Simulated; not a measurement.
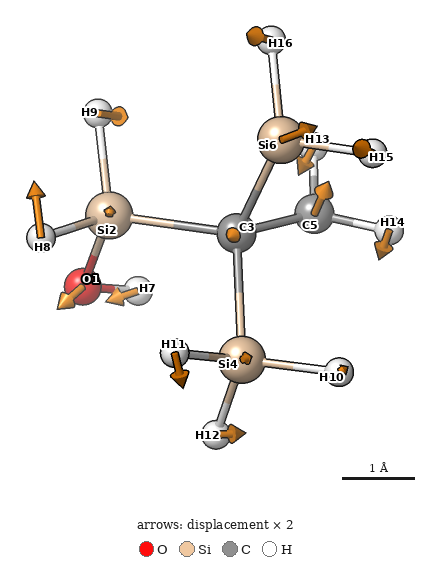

This is a relaxation of C2H10OSi3. The starting structure is drawn; orange arrows show the displacements, magnified 2 times. The two geometries are superimposed by the best rigid fit.

The picture is a ball-and-stick view, seen at a tilt.

The run was meant to prepare an end point of a later path (hydrogen shift) calculation, from a guessed geometry; whether the relaxed structure still is that end point isn't judged here.

These are results of RKS revPBE/STO-3G, not measurements. (no spin polarisation; force threshold 0.02 eV/Å; at most 50 steps)

**What did the optimiser do to the structure, and how much energy did it gain?**

The energy falls by 222.4 kJ/mol in 12 accepted moves (14 points after the start). The largest force component goes from 4.2 to 0.012 eV/Å. The line search rejected the trial steps at points 6, 8 of the run, counted from 0. The atom that moves furthest after the best rigid fit is H8 (0.42 Å). Largest moves by element: H 0.42 Å, C 0.34 Å, Si 0.32 Å, O 0.28 Å. Near-neighbour distances that change, for instance: C5–Si6 2.279 → 1.848 Å, C3–C5 1.463 → 1.594 Å, C3–Si4 2.005 → 1.884 Å, C3–Si6 1.774 → 1.869 Å. New bonds form: C5–Si6 (2.28 → 1.85 Å). Among the angles between lasting bonds that change: C5–C3–Si6 89.0° → 63.9°, Si2–O1–H7 111.3° → 102.2°, Si2–C3–Si4 107.1° → 115.3°.

Limits of the set-up: STO-3G is a minimal basis, so the numbers are rough.

Timing: the revPBE/STO-3G relaxation behind this (16 atoms in its input) took 72 s of wall time on one thread of Arm Neoverse V1, with a peak memory of 0.14 GiB. Launch command: `dft run input.yaml --threads 1 --pin off --max-ram 2048MiB --backend cpu --events-out ev --progress --plain --runs-dir out`. The host was shared, and the program was a development build.
